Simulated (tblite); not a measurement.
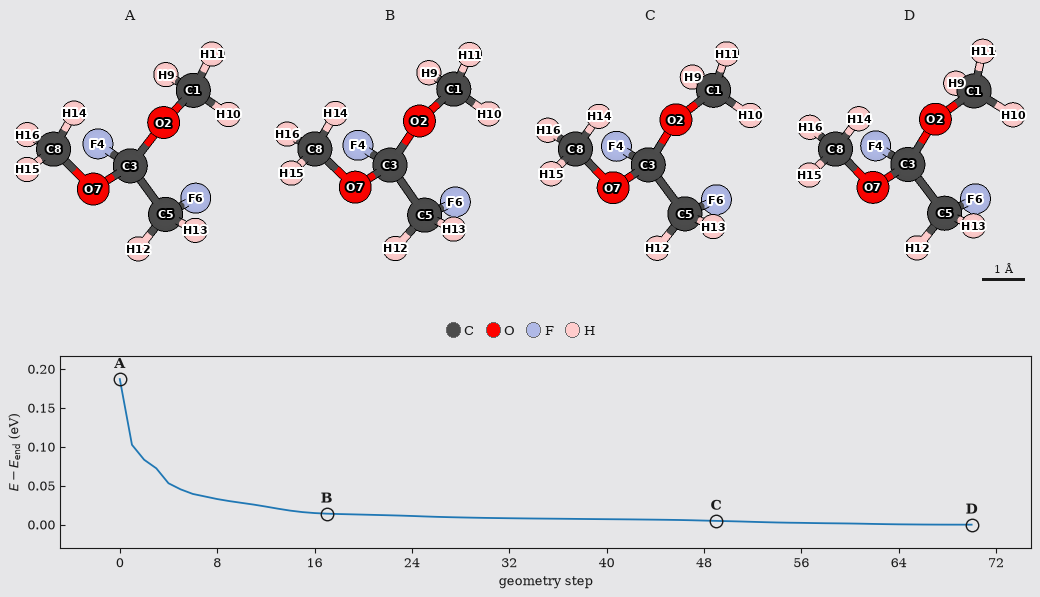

Frames of a relaxation of C$_{4}$H$_{8}$F$_{2}$O$_{2}$, marked on the history of the run. The picture is a ball-and-stick view, seen at a tilt.

Computed with tblite, GFN2-xTB geometry optimisation, gas phase. 

### Describe the path.

The largest move after the best rigid fit is that of H9, 0.37 Å. Largest moves by element: H 0.37 Å, O 0.24 Å, F 0.18 Å, C 0.10 Å. Near-neighbour distances that change, for instance: C3–O7 1.424 → 1.360 Å, O2–C3 1.418 → 1.367 Å, C3–F4 1.367 → 1.407 Å, C1–O2 1.406 → 1.424 Å. Bond angles that change, for instance: O2–C3–C5 112.7° → 116.6°, O2–C1–H11 108.9° → 105.1°, C3–O7–C8 112.1° → 115.6°. The energy falls by 0.187 eV in 70 geometry steps. From step 0 to 17: H15 moves most (0.13 Å), energy −0.173 eV. From step 17 to 49: H9 moves most (0.16 Å), energy −0.009 eV. From step 49 to 70: H9 moves most (0.18 Å), energy −0.005 eV.

```json
{"step": "0", "E − E(0), eV": "0.0000"}
{"step": "1", "E − E(0), eV": "-0.0845"}
{"step": "2", "E − E(0), eV": "-0.1037"}
{"step": "3", "E − E(0), eV": "-0.1147"}
{"step": "4", "E − E(0), eV": "-0.1339"}
{"step": "5", "E − E(0), eV": "-0.1418"}
{"step": "6", "E − E(0), eV": "-0.1476"}
{"step": "7", "E − E(0), eV": "-0.1509"}
{"step": "8", "E − E(0), eV": "-0.1542"}
{"step": "9", "E − E(0), eV": "-0.1568"}
{"step": "10", "E − E(0), eV": "-0.1591"}
{"step": "13", "E − E(0), eV": "-0.1666"}
{"step": "16", "E − E(0), eV": "-0.1722"}
{"step": "19", "E − E(0), eV": "-0.1738"}
{"step": "23", "E − E(0), eV": "-0.1754"}
{"step": "26", "E − E(0), eV": "-0.1771"}
{"step": "29", "E − E(0), eV": "-0.1781"}
{"step": "32", "E − E(0), eV": "-0.1789"}
{"step": "35", "E − E(0), eV": "-0.1794"}
{"step": "38", "E − E(0), eV": "-0.1798"}
{"step": "42", "E − E(0), eV": "-0.1804"}
{"step": "45", "E − E(0), eV": "-0.1809"}
{"step": "48", "E − E(0), eV": "-0.1819"}
{"step": "51", "E − E(0), eV": "-0.1830"}
{"step": "54", "E − E(0), eV": "-0.1843"}
{"step": "57", "E − E(0), eV": "-0.1851"}
{"step": "61", "E − E(0), eV": "-0.1859"}
{"step": "64", "E − E(0), eV": "-0.1867"}
{"step": "67", "E − E(0), eV": "-0.1870"}
{"step": "70", "E − E(0), eV": "-0.1871"}
```

Cost: the GFN2-xTB geometry optimisation behind this (16 atoms in its input) took 0.3 s of wall time on one thread of Arm Neoverse V2, with a peak memory of 0.18 GiB. The host was shared with other jobs, which can slow a run.
